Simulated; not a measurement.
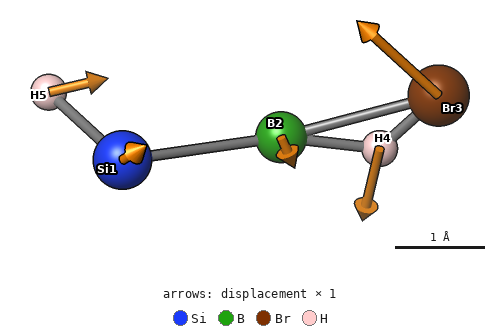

A relaxation of BSiH2Br. The starting structure is drawn; orange arrows show the displacements, at their true length. The two geometries are superimposed by the best rigid fit.

Style: ball-and-stick. Shown from a free direction.

The calculation used RKS PBE-D4/def2-SVP. Settings: force threshold 0.03 eV/Å; at most 250 steps.

**What happened in the run?**

The largest move after the best rigid fit is that of Br3, 1.39 Å. By element the largest moves are Br 1.39 Å, H 1.08 Å, Si 0.45 Å, B 0.44 Å. Among the contacts that change: Br3–H4 0.946 → 2.764 Å, Si1–Br3 3.658 → 2.730 Å, B2–Br3 1.832 → 1.995 Å, Si1–B2 1.873 → 1.959 Å. Bonds break: Br3–H4 (0.95 → 2.76 Å). Among the angles between lasting bonds that change: Br3–B2–H4 26.1° → 117.1°, Si1–B2–Br3 161.7° → 87.3°, B2–Si1–H5 106.2° → 82.9°. After 22 geometry steps the energy has fallen by 1372.4 kJ/mol. Largest force component: 45 eV/Å at the start, 0.025 eV/Å at the end. Cost: 29 s on 2 threads of Arm Neoverse V1, with other jobs on the host.
